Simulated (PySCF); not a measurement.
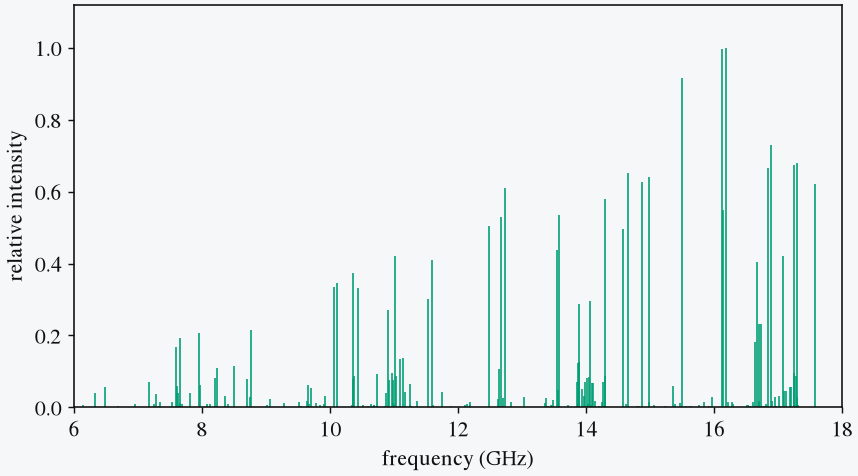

Simulated rotational absorption lines between 6 and 18 GHz at 2 K: rigid rotor with the equilibrium constants and dipole of one optimised conformer (PBE0-D3(BJ)/def2-SVP, PySCF 2.14.0), commonest isotopes; no centrifugal distortion, hyperfine structure, internal rotation or nuclear-spin weights; lines within 1 MHz of each other are summed.

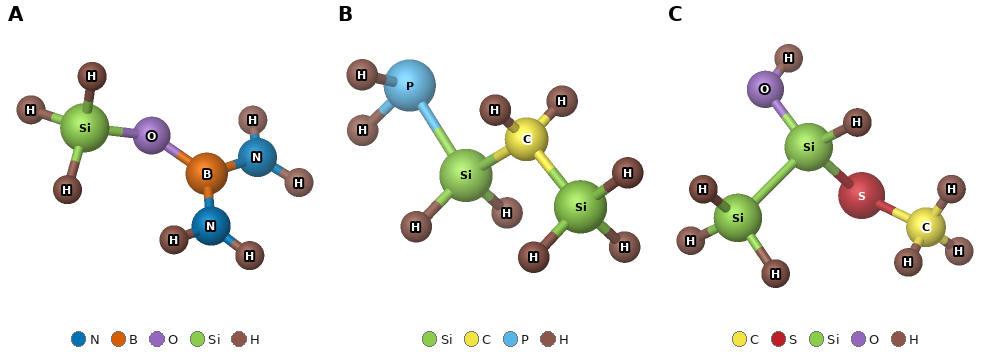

> Which molecule gives this spectrum? Choose among the lettered structures.

Structure C, CH₈OSSi₂, SMILES CS[Si@@H](O)[SiH3]. Rotational constants A, B, C = 2.956, 1.570, 1.174 GHz, |μa|, |μb|, |μc| = 1.18, 0.06, 1.54 D.

Known limits of this run: coarse grid, loose stop and no frequency check, small forces are noise and the end may be a saddle.

Timing: 3 timed runs behind this (PBE0-D3(BJ)/def2-SVP geometry optimisation; inputs of 12 to 13 atoms) needed 24 to 49 s of wall time each, on one thread of Arm Neoverse V1 or Arm Neoverse V2. The hosts were shared with other jobs.
